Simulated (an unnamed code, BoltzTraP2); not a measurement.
## GeBr2 (invented, CdI2 type): deformation potentials from strained cells

What does a small strain do to the gap and valleys of GeBr2 (invented, CdI2 type)? The cell was relaxed beforehand at this level; its volume lies 1.4 % over that of the starting entry.

Method: DFT LDA, scalar-relativistic, plane waves, PAW, in the unnamed code.

## (1) The starting structure

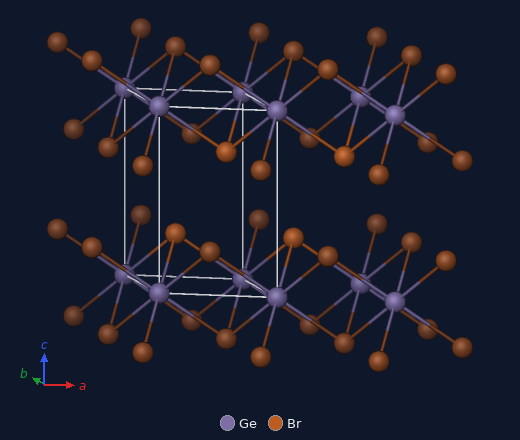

The starting structure, seen slightly off an axis (germanium purple, bromine orange). 2×1×1 cells are drawn. Some periodic images of atoms are drawn too.

Coordinates:

```cif
data_structure
_symmetry_space_group_name_H-M 'P-3m1'
_symmetry_Int_Tables_number 164
_cell_length_a 3.9210
_cell_length_b 3.9210
_cell_length_c 6.1099
_cell_angle_alpha 90.000
_cell_angle_beta 90.000
_cell_angle_gamma 120.000
_cell_volume 81.35
loop_
_atom_site_label
_atom_site_type_symbol
_atom_site_symmetry_multiplicity
_atom_site_Wyckoff_symbol
_atom_site_fract_x
_atom_site_fract_y
_atom_site_fract_z
_atom_site_occupancy
Ge1 Ge 1 a 0.00000 0.00000 0.00000 1
Br1 Br 2 d 0.33333 0.66667 0.26129 1
```

## (2) Tighter thresholds

The runs that follow take small differences, which need a base closer to rest than an ordinary relaxation gives.

input.yaml reads:

```yaml
crystal:
  lattice:
    - [3.9209652486, 2.975e-07, 0.0]
    - [-1.960482882, 3.3956553638, 0.0]
    - [0.0, 0.0, 6.1098990797]
  atoms:
    - { symbol: Ge, position: [0.0, 0.0, 0.0] }
    - { symbol: Br, position: [0.3333333333, 0.6666666667, 0.2612869179] }
    - { symbol: Br, position: [0.6666666667, 0.3333333333, 0.7387130821] }
kpoints:
  mp_grid: { grid: [9, 9, 6] }
hamiltonian:
  xc: lda
scf:
  occupations: { method: fixed }
output:
  forces: true
  stress: true
  eigenvalues: true
relax:
  adjacent_minimum: "off"
  f_tol: 0.001
  max_steps: 60
  cell: { stress_tol: 0.01 }
```

The run is started by

```
> dft run input.yaml --threads 2 --pin off --max-ram 5120MiB --backend cpu --events-out ev --progress --plain --runs-dir out
```

Numbers of over 12 decimals in the logs are rounded to 6 here.

Output:

```text
Engine: dft, aarch64-unknown-linux-gnu
Pseudopotentials: kind: paw
Pseudopotential: Ge, paw, valence charge 14, recommended cutoff 420 eV (normal), Ge.paw
Pseudopotential: Br, paw, valence charge 7, recommended cutoff 420 eV (normal), Br.paw
Functional definition: SPW92
  exchange = slater_x
  correlation = pw_c
Crystal: 3 atoms, lattice volume = 81.349 Å³
Basis set: ecut = 420 eV, 1617 PW (Γ)
[...]
F+E_penalty+E_count = -9605.03341258 eV   max|allowed force component| = 2.723e-4 eV/Å   (the final SCF, on the basis selected at the relaxed cell)
  cell:  # Å, volume = 81.3812 Å³
    - [3.921209, 2.975516377693965e-7, 0]
    - [-1.960605, 3.395866, 0]
    - [0, 0, 6.111582]
  atoms:
    - { symbol: Ge, position: [0, 0, 0] }
    - { symbol: Br, position: [0.333333, 0.666667, 0.261158] }
    - { symbol: Br, position: [0.666667, 0.333333, 0.738842] }
[key lines of the parts left out:]
SCF converged after 6 iterations
Free energy (F): -9605.033413 eV
Fermi energy:    4.378497 eV
P = ⅓ Tr σ = 0.0014 GPa (0.014 kbar)
```

Wall time 10 s (2 threads of Arm Neoverse V2, shared host); peak memory 0.38 GiB; 20 s of CPU time.

Little changed from the start: no atom moved by 0.005 Å and no cell edge by 0.1 %.

Numbers from this step:

```
free energy                         : -9605.0334 eV
pressure                            : 0.001408 GPa
energy per atom                     : -3201.6778 eV
volume per atom                     : 27.13 Å³
VBM k                               : 0, 0, -0.5
CBM k                               : 0, 0, -0.5
gap on the ground-state mesh        : 1.855 eV
direct gap on the ground-state mesh : 1.855 eV
```

## (3) Curvature at the band edges

The curvature is taken from levels at small steps around each extremum, in 13 directions and at two step lengths.

input.yaml reads:

```yaml
crystal:
  lattice:
    - [3.9212086955, 2.976e-07, 0.0]
    - [-1.9606046054, 3.3958661951, 0.0]
    - [0.0, 0.0, 6.111582158]
  atoms:
    - { symbol: Ge, position: [0.0, 0.0, 0.0] }
    - { symbol: Br, position: [0.3333333333, 0.6666666667, 0.2611577138] }
    - { symbol: Br, position: [0.6666666667, 0.3333333333, 0.7388422862] }
kpoints:
  mp_grid: { grid: [9, 9, 6] }
hamiltonian:
  xc: lda
scf:
  occupations: { method: gaussian, width: 0.01 }
  n_extra_bands: 9
output:
  eigenvalues: true
  eigenstates:
    kpoints:
      - [0.0, 0.0, -0.5]
      - [0.004992638, -0.002496319, -0.5]
      - [0.0, 0.004323751, -0.5]
      - [0.0, 0.0, -0.492218492]
      - [0.003530328, 0.001292189, -0.5]
      - [0.003530328, -0.004822518, -0.5]
      - [0.003530328, -0.001765164, -0.494497643]
      - [0.003530328, -0.001765164, -0.505502357]
      [... 204 more points cut here ...]
checkpoint:
  read: start.run
  write: ck
  compress: false
  write_wavefunctions: false
  write_every: 100000
```

Output:

```text
[...]
Crystal: 3 atoms, lattice volume = 81.381 Å³
Basis set: ecut = 420 eV, 1617 PW (Γ)
Bands: 23, of which v1, the nominal top of the filled ones, is band 14 counted from 1 (13 counted from 0)
Symmetry: 12 space group operations
[...]
k-points: 62 of 486
[...]
--- Band table (eV; the first three rows and the last of 62) ---
  k-point 0: bands = [... 10 lower, 2.6600, 2.6600, 2.9397, 2.9846, 6.5779, 7.7629, 7.7629, 11.7245, ... 5 higher]
  k-point 1: bands = [... 10 lower, 2.5807, 2.7331, 2.7331, 3.6398, 6.5015, 7.7093, 7.7093, 11.8332, ... 5 higher]
  k-point 2: bands = [... 10 lower, 2.5349, 2.7999, 2.7999, 4.1646, 6.3316, 7.6059, 7.6059, 11.7328, ... 5 higher]
  k-point 61: bands = [... 10 lower, 0.4352, 2.7750, 2.7750, 4.3415, 7.7316, 7.7316, 8.7429, 12.3117, ... 5 higher]
[key lines of the parts left out:]
SCF converged after 3 iterations
Free energy (F): -9605.033413 eV
Fermi energy:    5.305815 eV
```

It took 8.8 s on 2 threads; peak memory 0.42 GiB.

This step gave:

```yaml
gap: 1.855 eV
least_direct_gap_at_the_extrema: 1.855 eV
```

Principal masses from central differences at 0.008 and 0.03 1/Å; none where several bands meet, where no mass tensor could be fitted or where the gap at the point is too small for a parabola. Band extrema:

```
      band  point      k1      k2    k3  valleys in the zone  degeneracy  E - E_VBM (eV)  direct gap there (eV)  m1 (m_e)  m2 (m_e)  m3 (m_e)  DOS mass of one valley (m_e)  conductivity mass (m_e)  non-parabolicity (1/eV)
conduction      A       0       0  -0.5                    1           1           1.855                  1.855     0.234     0.234     0.975                         0.377                    0.313                        -
conduction      M       0    -0.5     0                    3           1           2.712                  3.356         -         -         -                             -                        -                        -
   valence      A       0       0  -0.5                    1           1               0                  1.855     0.491      4.23      4.23                          2.06                     1.19                        -
   valence      H  0.3333  0.3333  -0.5                    2           1         -0.0369                   3.39     0.542     0.796     0.796                           0.7                    0.688                        -
```

The refined gap is 1.855 eV, within a few meV of the value on the ground-state mesh.

## (4) Strained cell: uniform, +0.5 %

Uniform scaling of the cell gives the volume potentials and the stiffness against it.

The cell differs from the one that the last finished run ended in (a 3.921 → 3.941 Å, b 3.921 → 3.941 Å, c 6.112 → 6.142 Å).

input.yaml reads:

```yaml
crystal:
  lattice:
    - [3.940814739, 2.99e-07, 0.0]
    - [-1.9704076285, 3.412845526, 0.0]
    - [0.0, 0.0, 6.1421400687]
  atoms:
    - { symbol: Ge, position: [0.0, 0.0, 0.0] }
    - { symbol: Br, position: [0.3333333333, 0.6666666667, 0.2611577138] }
    - { symbol: Br, position: [0.6666666667, 0.3333333333, 0.7388422862] }
kpoints:
  mp_grid: { grid: [6, 6, 4] }
hamiltonian:
  xc: lda
scf:
  occupations: { method: gaussian, width: 0.01 }
  n_extra_bands: 6
output:
  forces: true
  stress: true
  eigenvalues: true
  eigenstates: { kpoints: [[0.0, 0.0, 0.5], [0.0, 0.0, 0.5]] }
  write_potential: true
  volumetric_format: npy
relax:
  adjacent_minimum: "off"
  f_tol: 0.002
  max_steps: 30
```

Output:

```text
[...]
k-point 23: bands = [... 10 lower, 0.3283, 2.6127, 2.6127, 4.1570, 7.5970, 7.5970, 8.5695, 12.1200, ... 2 higher]
--- Relaxed structure (4 steps of the walk, 4 accepted, 0 SCFs on fresh bases) ---
  F+E_penalty+E_count = -9605.03125496 eV   max|allowed force component| = 7.838e-4 eV/Å
  atoms:
    - { symbol: Ge, position: [0, 0, 0.0] }
    - { symbol: Br, position: [0.333333, 0.666667, 0.258834] }
    - { symbol: Br, position: [0.666667, 0.333333, 0.741166] }
[key lines of the parts left out:]
SCF converged after 4 iterations
Free energy (F): -9605.031255 eV
Fermi energy:    5.094688 eV
P = ⅓ Tr σ = -0.3342 GPa (-3.342 kbar)
```

Run time: 4.5 s. Hardware: 2 threads; peak memory 0.34 GiB; 8.6 s of CPU time.

Step by step:

```
step  energy less that of the first step (eV)  largest force component (eV/Å)
   1                                   0.0000                          0.0780
   2                                  -0.0004                          0.0636
   3                                  -0.0011                          0.0008
   4                                  -0.0011                          0.0008
```

Forces are held to the 12 operations that the run works with; a distortion that breaks them can't arise in this run.

The atoms that moved most (Å):

| atom | dx | dy | dz | length |
| --- | --- | --- | --- | --- |
| Br3 | 0.000 | 0.000 | 0.014 | 0.014 |
| Br2 | 0.000 | 0.000 | -0.014 | 0.014 |

The relaxed structure:

```xyz
3
Lattice="3.9408 0.0000 0.0000 -1.9704 3.4128 0.0000 0.0000 0.0000 6.1421" Properties=species:S:1:pos:R:3 pbc="T T T"
Ge    0.0000    0.0000    0.0000
Br    0.0000    2.2752    1.5898
Br    1.9704    1.1376    4.5523
```

From the run's Fermi level; bands 1 to 14 are filled. Levels at the listed points:

| k1 | k2 | k3 | band 12 (eV) | band 13 (eV) | band 14 (eV) | band 15 (eV) | band 16 (eV) | band 17 (eV) |
| --- | --- | --- | --- | --- | --- | --- | --- | --- |
| 0 | 0 | 0.5 | -2.451 | -2.451 | -0.9539 | 0.9377 | 2.27 | 2.27 |
| 0 | 0 | 0.5 | -2.451 | -2.451 | -0.9539 | 0.9377 | 2.27 | 2.27 |

The pressure is -0.33 GPa.

## (5) Strained cell: uniform, -0.5 %

The opposite sign, so that central differences cancel the even orders.

The cell differs from the one that the last finished run ended in (a 3.941 → 3.902 Å, b 3.941 → 3.902 Å, c 6.142 → 6.081 Å).

Edit input.yaml of step 4 so:

```diff
@@ -2,5 +2,5 @@
   lattice:
-    - [3.940814739, 2.99e-07, 0.0]
-    - [-1.9704076285, 3.412845526, 0.0]
-    - [0.0, 0.0, 6.1421400687]
+    - [3.901602652, 2.961e-07, 0.0]
+    - [-1.9508015824, 3.3788868641, 0.0]
+    - [0.0, 0.0, 6.0810242472]
   atoms:
```

Output:

```text
[...]
Crystal: 3 atoms, lattice volume = 80.167 Å³
Basis set: ecut = 420 eV, 1557 PW (Γ)
Bands: 20, of which v1, the nominal top of the filled ones, is band 14 counted from 1 (13 counted from 0)
Symmetry: 12 space group operations
[...]
k-points: 24 of 144
[...]
k-point 23: bands = [... 10 lower, 0.5449, 2.9441, 2.9441, 4.5290, 7.8631, 7.8631, 8.9130, 12.5116, ... 2 higher]
--- Relaxed structure (4 steps of the walk, 4 accepted, 0 SCFs on fresh bases) ---
  F+E_penalty+E_count = -9605.03125351 eV   max|allowed force component| = 1.018e-3 eV/Å
  atoms:
    - { symbol: Ge, position: [0, 0, 0.0] }
    - { symbol: Br, position: [0.333333, 0.666667, 0.263663] }
    - { symbol: Br, position: [0.666667, 0.333333, 0.736337] }
[key lines of the parts left out:]
SCF converged after 4 iterations
Free energy (F): -9605.031254 eV
Fermi energy:    5.531605 eV
P = ⅓ Tr σ = 0.3561 GPa (3.561 kbar)
```

The job ended after 4.2 s (2 threads; peak memory 0.34 GiB; 8 s of CPU time).

Relaxation path:

| step | energy less that of the first step (eV) | largest force component (eV/Å) |
| --- | --- | --- |
| 1 | 0.0000 | 0.0877 |
| 2 | -0.0001 | 0.0830 |
| 3 | -0.0013 | 0.0010 |
| 4 | -0.0013 | 0.0010 |

The run keeps the 12 symmetry operations that it works with, so distortions that break them were not tested.

The atoms that moved most (Å):

```
atom     dx     dy      dz  length
 Br2  0.000  0.000   0.015   0.015
 Br3  0.000  0.000  -0.015   0.015
```

The relaxed structure:

```
Ge Br
1.0
     3.90160    0.00000    0.00000
    -1.95080    3.37889    0.00000
     0.00000    0.00000    6.08102
Ge Br
1 2
Direct
  0.00000 0.00000 0.00000
  0.33333 0.66667 0.26366
  0.66667 0.33333 0.73634
```

From the run's Fermi level; bands 1 to 14 are filled. Levels at the listed points:

| k1 | k2 | k3 | band 12 (eV) | band 13 (eV) | band 14 (eV) | band 15 (eV) | band 16 (eV) | band 17 (eV) |
| --- | --- | --- | --- | --- | --- | --- | --- | --- |
| 0 | 0 | 0.5 | -2.515 | -2.515 | -0.9075 | 0.9075 | 2.218 | 2.218 |
| 0 | 0 | 0.5 | -2.515 | -2.515 | -0.9075 | 0.9075 | 2.218 | 2.218 |

The pressure is 0.36 GPa.

First to last step the energy falls by 0.001 eV; the largest move, 0.015 Å, is that of Br2 and 1 other atom alike.

## (6) Strained cell: along x, +0.5 %

A stretch along x gives the potentials and stresses for that axis.

The cell differs from the one that the last finished run ended in (a 3.902 → 3.941 Å, b 3.902 → 3.926 Å, c 6.081 → 6.112 Å).

Edit input.yaml of step 5 so:

```diff
@@ -2,5 +2,5 @@
   lattice:
-    - [3.901602652, 2.961e-07, 0.0]
-    - [-1.9508015824, 3.3788868641, 0.0]
-    - [0.0, 0.0, 6.0810242472]
+    - [3.940814739, 2.976e-07, 0.0]
+    - [-1.9704076285, 3.3958661951, 0.0]
+    - [0.0, 0.0, 6.111582158]
   atoms:
```

Output:

```text
[...]
k-point 46: bands = [... 10 lower, 1.0783, 2.0335, 2.6157, 3.9355, 7.5811, 8.3660, 8.6421, 10.5686, ... 2 higher]
--- Relaxed structure (4 steps of the walk, 4 accepted, 0 SCFs on fresh bases) ---
  F+E_penalty+E_count = -9605.03225890 eV   max|allowed force component| = 8.275e-4 eV/Å
  atoms:
    - { symbol: Ge, position: [0, 0, 0.0] }
    - { symbol: Br, position: [0.333822, 0.667644, 0.260538] }
    - { symbol: Br, position: [0.666178, 0.332356, 0.739462] }
[key lines of the parts left out:]
SCF converged after 2 iterations
Free energy (F): -9605.032259 eV
Fermi energy:    5.226445 eV
P = ⅓ Tr σ = -0.1312 GPa (-1.312 kbar)
```

Run time: 8 s. Hardware: 2 threads; peak memory 0.36 GiB; 15 s of CPU time.

Relaxation path:

| step | energy less that of the first step (eV) | largest force component (eV/Å) |
| --- | --- | --- |
| 1 | 0.0000 | 0.0204 |
| 2 | -0.0001 | 0.0177 |
| 3 | -0.0001 | 0.0008 |
| 4 | -0.0001 | 0.0008 |

The run keeps the 4 symmetry operations that it works with, so distortions that break them were not tested.

The relaxed structure:

```xyz
3
Lattice="3.9408 0.0000 0.0000 -1.9704 3.3959 0.0000 0.0000 0.0000 6.1116" Properties=species:S:1:pos:R:3 pbc="T T T"
Ge    0.0000    0.0000    0.0000
Br    0.0000    2.2672    1.5923
Br    1.9704    1.1286    4.5193
```

From the run's Fermi level; bands 1 to 14 are filled. Levels at the listed points:

| k1 | k2 | k3 | band 12 (eV) | band 13 (eV) | band 14 (eV) | band 15 (eV) | band 16 (eV) | band 17 (eV) |
| --- | --- | --- | --- | --- | --- | --- | --- | --- |
| 0 | 0 | 0.5 | -2.474 | -2.455 | -0.9313 | 0.9313 | 2.248 | 2.268 |
| 0 | 0 | 0.5 | -2.474 | -2.455 | -0.9313 | 0.9313 | 2.248 | 2.268 |

From the first step to the last the energy fell by 0.000 eV, and the largest move was 0.005 Å (Br3 and 1 other atom alike).

## (7) Strained cell: along x, -0.5 %

The same strain reversed: the difference of the two runs gives the linear term.

The cell differs from the one that the last finished run ended in (a 3.941 → 3.902 Å, b 3.926 → 3.916 Å, γ 120.1 → 119.9°).

Edit input.yaml of step 6 so:

```diff
@@ -2,4 +2,4 @@
   lattice:
-    - [3.940814739, 2.976e-07, 0.0]
-    - [-1.9704076285, 3.3958661951, 0.0]
+    - [3.901602652, 2.976e-07, 0.0]
+    - [-1.9508015824, 3.3958661951, 0.0]
     - [0.0, 0.0, 6.111582158]
```

Output:

```text
[...]
Crystal: 3 atoms, lattice volume = 80.974 Å³
Basis set: ecut = 420 eV, 1597 PW (Γ)
Bands: 20, of which v1, the nominal top of the filled ones, is band 14 counted from 1 (13 counted from 0)
Symmetry: 4 space group operations
[...]
k-points: 47 of 144
[...]
k-point 46: bands = [... 10 lower, 1.1609, 2.1077, 2.6984, 4.0320, 7.6780, 8.4402, 8.7515, 10.6523, ... 2 higher]
--- Relaxed structure (4 steps of the walk, 4 accepted, 0 SCFs on fresh bases) ---
  F+E_penalty+E_count = -9605.03224740 eV   max|allowed force component| = 1.119e-3 eV/Å
  atoms:
    - { symbol: Ge, position: [0, 0, 0.0] }
    - { symbol: Br, position: [0.332852, 0.665704, 0.261966] }
    - { symbol: Br, position: [0.667148, 0.334296, 0.738034] }
[key lines of the parts left out:]
SCF converged after 3 iterations
Free energy (F): -9605.032247 eV
Fermi energy:    5.387205 eV
P = ⅓ Tr σ = 0.1251 GPa (1.251 kbar)
```

It took 7.9 s on 2 threads; peak memory 0.36 GiB.

Relaxation path:

```csv
step,energy less that of the first step (eV),largest force component (eV/Å)
1,0.0000,0.0276
2,-0.0001,0.0246
3,-0.0002,0.0011
4,-0.0002,0.0011
```

The run keeps the 4 symmetry operations that it works with, so distortions that break them were not tested.

Final coordinates:

```cif
data_structure
_symmetry_space_group_name_H-M 'P 1'
_symmetry_Int_Tables_number 1
_cell_length_a 3.9016
_cell_length_b 3.9163
_cell_length_c 6.1116
_cell_angle_alpha 90.000
_cell_angle_beta 90.000
_cell_angle_gamma 119.876
_cell_volume 80.97
loop_
_atom_site_label
_atom_site_type_symbol
_atom_site_fract_x
_atom_site_fract_y
_atom_site_fract_z
_atom_site_occupancy
Ge1 Ge 0.00000 0.00000 0.00000 1
Br2 Br 0.33285 0.66570 0.26197 1
Br3 Br 0.66715 0.33430 0.73803 1
```

From the run's Fermi level; bands 1 to 14 are filled. Levels at the listed points:

```csv
k1,k2,k3,band 12 (eV),band 13 (eV),band 14 (eV),band 15 (eV),band 16 (eV),band 17 (eV)
0,0,0.5,-2.502,-2.482,-0.922,0.922,2.231,2.251
0,0,0.5,-2.502,-2.482,-0.922,0.922,2.231,2.251
```

From the first step to the last the energy fell by 0.000 eV, and the largest move was 0.006 Å (Br2 and 1 other atom alike).

[end of part 1 of 2]

[Launcher and loader lines and one remark on files are left out of these logs.]

[Logs are printed without paths, hosts, clocks, repeated set-up lines and the standing remarks that a program may print on its own settings, such as how far it seeks lower states.]

[Hosts, paths, dates, database ids (printed as entryN), source tags and the programs' standing remarks are cut or masked in the printed files.]
